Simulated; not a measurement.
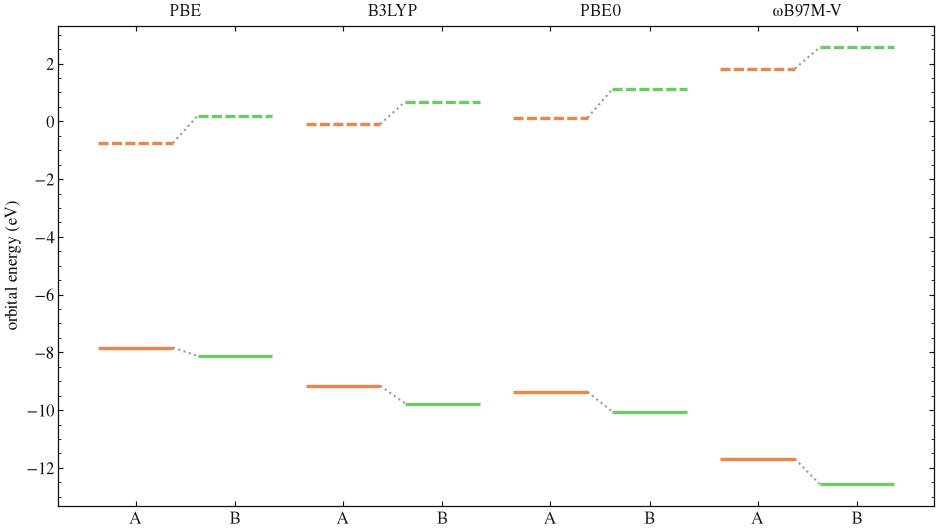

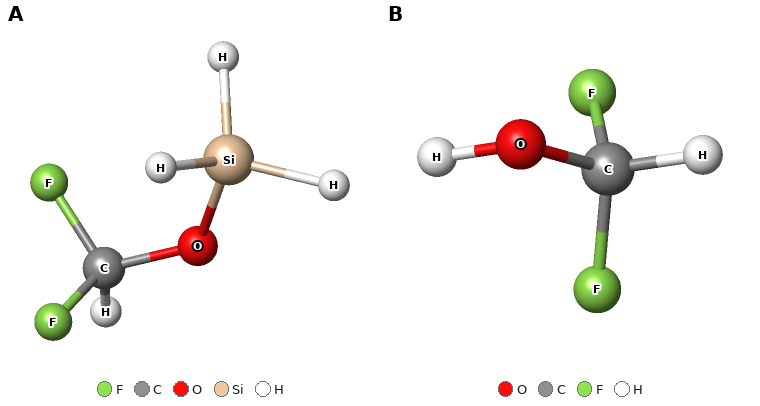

One change: A, CH₄F₂OSi (SMILES FC(F)O[SiH3]), becomes B, CH₂F₂O (SMILES OC(F)F). SiH₃ on O is replaced by H. HOMO (solid) and LUMO (dashed) computed in def2-TZVPP at PBE0-D4/def2-TZVP geometries, both minima by their frequencies, gas phase. Empty levels above zero depend strongly on the basis.

What does the change do to HOMO and LUMO?

PBE: the HOMO falls by 0.29 eV, the LUMO rises by 0.95 eV, and the separation goes from 7.09 to 8.33 eV. B3LYP: the HOMO falls by 0.61 eV, the LUMO rises by 0.77 eV, and the separation goes from 9.07 to 10.45 eV. PBE0: the HOMO falls by 0.68 eV, the LUMO rises by 0.99 eV, and the separation goes from 9.50 to 11.17 eV. ωB97M-V: the HOMO falls by 0.88 eV, the LUMO rises by 0.73 eV, and the separation goes from 13.52 to 15.13 eV.

Do the functionals agree on the effect?

They agree on the direction for both levels; the HOMO shift lies between −0.88 and −0.29 eV and the LUMO shift between 0.73 and 0.99 eV, while the separations themselves differ by up to 6.8 eV between functionals.

Known limits of this run: one conformer of each flexible molecule.
